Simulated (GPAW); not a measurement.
**Property calculation, with input and output: PO**

- system: PO (Phosphorus monoxide), multiplicity 2, SMILES O=[P]
- method: RPBE/real-space grid, UKS, scalar-relativistic datasets (GPAW 26.7.0)

Some settings of this run were made unusual or wrong on purpose. The geometry comes from this level: GFN2-xTB.

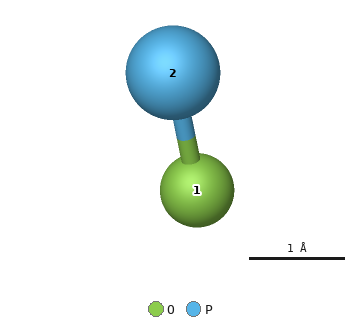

*The structure (ball-and-stick view, seen at an oblique angle; atoms are numbered from 1 in the order of the input).*

The input (calc.py):
```python
import numpy as np
from ase.io import read
from ase.units import Debye
from gpaw import GPAW

system = read("OP.sdf")
system.center(vacuum=4.5)
system.set_initial_magnetic_moments([0.5, 0.5])

calc = GPAW(mode="fd",
            h=0.5,
            xc="RPBE",
            occupations={"name": "fermi-dirac", "width": 0.02, "fixmagmom": True},
            maxiter=80,
            symmetry="off",
            txt="-")
system.calc = calc

energy = system.get_potential_energy()
print(f"Energy = {energy:.5f} eV")
forces = system.get_forces()
print("Forces (eV/Ang)")
for symbol, f in zip(system.symbols, forces):
    print(f'{symbol:2} {f[0]:9.4f} {f[1]:9.4f} {f[2]:9.4f}')
dipole = system.get_dipole_moment() / Debye
print(f"Dipole = {np.linalg.norm(dipole):.3f} D")
```

File OP.sdf:
```

     RDKit          3D

  2  1  0  0  0  0  0  0  0  0999 V2000
    0.0000    0.0000    0.0000 O   0  0  0  0  0  1  0  0  0  0  0  0
    0.0000    0.0000    1.4551 P   0  0  0  0  0  1  0  0  0  0  0  0
  2  1  1  0
M  RAD  2   1   2   2   3
M  END
$$$$
```

Run on 1 thread of Arm Neoverse V1, 24 GiB of memory available, shared host.

Launched with:
```bash
python calc.py > calc.log
```

Output:
```
__  _  _
 | _ |_)|_||  |
 |__||  | ||/\| - 26.7.0

units:  Angstrom and eV
cores:  1
OpenMP: False

Versions:
  Python: 3.12.14
  ASE:    3.29.0
  Numpy:  2.5.5
  Scipy:  1.18.1
  Libxc:  7.0.0

        _gpaw.cpython-312-aarch64-linux-gnu.so

Input parameters:
  mode=FD(),
  h=0.5,
  maxiter=80,
  occupations=Occupations(name='fermi-dirac', width=0.02, fixmagmom=True),
  symmetry=Symmetry(point_group=False, time_reversal=False),
  xc=XC(name='RPBE')

Diagonalizing LCAO Hamiltonian
Converting LCAO to fd mode
       .---------------------.
      /|                     |
     / |                     |
    /  |                     |
   /   |                     |
  /    |                     |
 *     |                     |
 |     |                     |
 |     |                     |
 |     |       P             |
 |     |       O             |
 |     |                     |
 |     |                     |
 |     .---------------------.
 |    /                     /
 |   /                     /
 |  /                     /
 | /                     /
 |/                     /
 *---------------------*

Atoms  # Å, Bohr magnetons
|   | symbol |        x |        y |        z |    initial magnetic moments |
|---|--------|----------|----------|----------|-----------------------------|
| 0 |      O | 4.500000 | 4.500000 | 4.500000 | ( 0.0000,  0.0000,  0.5000) |
| 1 |      P | 4.500000 | 4.500000 | 5.955100 | ( 0.0000,  0.0000,  0.5000) |

Unit cell  # Å
| periodic |        x |        y |         z |   lengths |    angles |
|----------|----------|----------|-----------|-----------|-----------|
|       no | 9.000000 | 0.000000 |  0.000000 |  9.000000 | 90.000000 |
|       no | 0.000000 | 9.000000 |  0.000000 |  9.000000 | 90.000000 |
|       no | 0.000000 | 0.000000 | 10.455100 | 10.455100 | 90.000000 |

Number of symmetries: 1
Symmetry operations  # r_c * U_cc + t_c -> r_c
|   | kind |            matrix            |
|---|------|------------------------------|
| 0 |  E   |  1, 0, 0,  0, 1, 0,  0, 0, 1 |

BZ-sampling:
  Number of BZ points: 1
  Number of IBZ points: 1

  Monkhorst-Pack size: [1, 1, 1]
  Monkhorst-Pack shift: [0, 0, 0]

K-points  # in reciprocal-cell coordinates
|   |                                coordinates |     weight |
|---|--------------------------------------------|------------|
| 0 | (  0.00000000,   0.00000000,   0.00000000) | 1.00000000 |

Uniform wave function grid shape: (np.int64(19), np.int64(19), np.int64(19))
Spin-components: 2 (collinear spins)
Bands:           8
Projectors:      10
Spin-degeneracy: 1
Datatype:        float64

  Storage: CPU
  Wave functions: 877_952 bytes (877_952 per core)

Parallelization:
  kpt:    1
  domain: 1
  band:   1

Density:
  Valence electrons: 11.0
  Components: 2
  Grid points: [20 20 20]
  Charge: 0.0  # |e|

Potential:
  Grid points: [20 20 20]

species:
  O:
    name:    Oxygen
    Z:       8.0
    valence: 6
    core:    2
    charge:  0.0  # [|e|]
    file:    O.RPBE.gz
    compensation charges:
      type: gauss
      rc: 0.21  # [Å]
      lmax: 2
    cutoffs:
      filter: 1.17  # [Å]
      core: 0.83  # [Å]
    projectors
    | kind |    occ | energy [eV] | rcut [Å] |
    |------|--------|-------------|----------|
    |   2s |  2.000 |     -24.041 |    0.688 |
    |   2p |  4.000 |      -8.984 |    0.598 |
    |    s |        |       3.170 |    0.688 |
    |    p |        |      18.228 |    0.598 |
    |    d |        |       0.000 |    0.619 |

    Using partial waves for O as LCAO basis

  P:
    name:    Phosphorus
    Z:       15.0
    valence: 5
    core:    10
    charge:  0.0  # [|e|]
    file:    P.RPBE.gz
    compensation charges:
      type: gauss
      rc: 0.30  # [Å]
      lmax: 2
    cutoffs:
      filter: 1.69  # [Å]
      core: 1.81  # [Å]
    projectors
    | kind |    occ | energy [eV] | rcut [Å] |
    |------|--------|-------------|----------|
    |   3s |  2.000 |     -13.955 |    0.953 |
    |   3p |  3.000 |      -5.495 |    0.953 |
    |    s |        |      13.257 |    0.953 |
    |    p |        |      21.717 |    0.953 |
    |    d |        |       0.000 |    0.953 |

    Using partial waves for P as LCAO basis

Reference energy: -11349.479330  # eV

eigensolver:
  PPCG
  Converge bands: occupied
  niter=2

density mixing:
  MSR1-Mixer
  Pratt-step length: 0.05
  Maximum mixing coefficient: 0.75
  Old densities: 10
  SVD Regularization: 0.005
  Good broyden scale: 1.0
  Trust region scale: 1.0
  Backstep threshold: 4.0
  History deletion threshold: 6.0
  Fourier metric: weight=20.0, sigma=0.015

occupation numbers:
  Fixed magnetic moment: 1.000
  Fermi-Dirac:
    width: 0.0200  # eV

FastPoissonSolver using
    Stencil: 6*3+1=19 point O(h^6) finite-difference Laplacian
    FFT axes: []
    FST axes: [np.int64(0), np.int64(1), np.int64(2)]

xc functional:
  name: RPBE with 2 nearest neighbor stencil
interpolation: tri-quintic # 5. degree polynomial

Initialization done in: 0.259 s

convergence criteria:
- Maximum [total energy] change in last 3 cyles: 0.0005 eV / valence electron
- Maximum integral of absolute [dens]ity change: 0.0001 electrons / valence electron
- Maximum integral of absolute [eigenst]ate change: 4e-08 eV^2 / valence electron
maximum number of iterations: 80

SCF iterations
|iter     |     time |      energy | eigst |  dens |  magmom |
|---------|----------|-------------|-------|-------|---------|
|iter:   1| 00:00:00 |   -2.472331 | +2.02 |       |  +0.9978|
|iter:   2| 00:00:00 |   -5.080462 | +0.99 | -0.20 |  +0.9979|
|iter:   3| 00:00:00 |    1.517430 | +0.83 | -0.21 |  +0.9995|
|iter:   4| 00:00:01 |    9.517678 | +0.44 | -0.07 |  +0.9998|
|iter:   5| 00:00:01 |    8.964632 | +0.01 | -0.56 |  +0.9998|
|iter:   6| 00:00:01 |    8.525265 | -0.64 | -0.91 |  +0.9999|
|iter:   7| 00:00:01 |    8.303051 | -0.86 | -1.12 |  +1.0000|
|iter:   8| 00:00:01 |    8.301761 | -1.38 | -1.30 |  +1.0000|
|iter:   9| 00:00:01 |    8.301656c| -2.06 | -1.75 |  +1.0000|
|iter:  10| 00:00:01 |    8.298950c| -2.42 | -1.76 |  +1.0000|
|iter:  11| 00:00:01 |    8.299298c| -2.98 | -2.08 |  +1.0000|
|iter:  12| 00:00:02 |    8.299114c| -3.56 | -2.44 |  +1.0000|
|iter:  13| 00:00:02 |    8.299089c| -4.05 | -2.91 |  +1.0000|
|iter:  14| 00:00:02 |    8.299075c| -4.64 | -3.02 |  +1.0000|
|iter:  15| 00:00:02 |    8.299060c| -5.02 | -3.25 |  +1.0000|
|iter:  16| 00:00:02 |    8.299060c| -5.61 | -3.56 |  +1.0000|
|iter:  17| 00:00:02 |    8.299062c| -6.07 | -4.03c|  +1.0000|
|iter:  18| 00:00:02 |    8.299062c| -6.49 | -4.22c|  +1.0000|
|iter:  19| 00:00:02 |    8.299062c| -6.87 | -4.63c|  +1.0000|
|iter:  20| 00:00:03 |    8.299063c| -7.42c| -4.99c|  +1.0000|

Converged in 20 steps
SCF loop duration: 2.337 s (0.117 s/step)
Energy contributions relative to reference atoms: (reference = -11349.479330)

Energy contributions:
  Kinetic:          87.565854
  Coulomb:         -23.747498
  Zero:            -39.868500
  External:          0.000000
  Xc:              -15.650793
  Entropy:          -0.000000
  Spinorbit:         0.000000
  ----------------------------
  Free energy:       8.299063
  Extrapolated:      8.299063

dipole moment: (0.000000, 0.000000, 0.285340)  # |e|*Ang

Total magnetic moment: (0.000000, 0.000000, 1.000000)

Local magnetic moments
|        x |        y |        z |
|----------|----------|----------|
| 0.000000 | 0.000000 | 0.238647 |  # O    0
| 0.000000 | 0.000000 | 0.104254 |  # P    1

Fermi levels: -2.878, -7.144
Eigenvalues  # (at kpt = [0.000, 0.000, 0.000])
| band index |      eig [eV] | occ [0-1] |      eig [eV] | occ [0-1] |
|------------|---------------|-----------|---------------|-----------|
|          0 |       -46.336 |     1.000 |       -45.894 |     1.000 |
|          1 |       -29.839 |     1.000 |       -29.520 |     1.000 |
|          2 |       -12.102 |     1.000 |       -11.976 |     1.000 |
|          3 |        -7.803 |     1.000 |        -7.658 |     1.000 |
|          4 |        -7.803 |     1.000 |        -7.658 |     1.000 |
|          5 |        -3.223 |     1.000 |        -2.469 |     0.000 |
|          6 |        -2.533 |     0.000 |        -1.770 |     0.000 |
|          7 |        -1.329 |     0.000 |        -0.888 |     0.000 |

Gap: 0.690 eV
Transition (v -> c):
  (s=0, k=0, n=5, [0.00, 0.00, 0.00]) -> (s=0, k=0, n=6, [0.00, 0.00, 0.00])
No difference between direct/indirect transitions
vacuum-level: 0.000  # V
Energy = 8.29906 eV

Forces  # eV/Ang
|        x |       y |          z |
|----------|---------|------------|
| -0.00000 | 0.00000 | -154.56001 |  # O    0
|  0.00000 | 0.00000 |   37.30796 |  # P    1

Force computation time: 0.004  # s
Forces (eV/Ang)
O    -0.0000    0.0000 -154.5600
P     0.0000    0.0000   37.3080
Dipole = 1.371 D
```

What the run reported:

| quantity | value |
| --- | --- |
| outcome | converged |
| energy relative to the program's reference atoms | 8.2991 eV |
| largest force | 154.560 eV/Å |
| dipole moment | 1.37 D |
| wall time | 3.3 s |
| peak memory | 0.12 GiB |

Diagnosis:

Some settings of this run were drawn to be unusual or wrong (h set to 0.5 (from 0.2)). It converged; results that depend on the unusual settings are not reference values. On so coarse a grid the energy depends on the position of the molecule, which gives spurious forces.
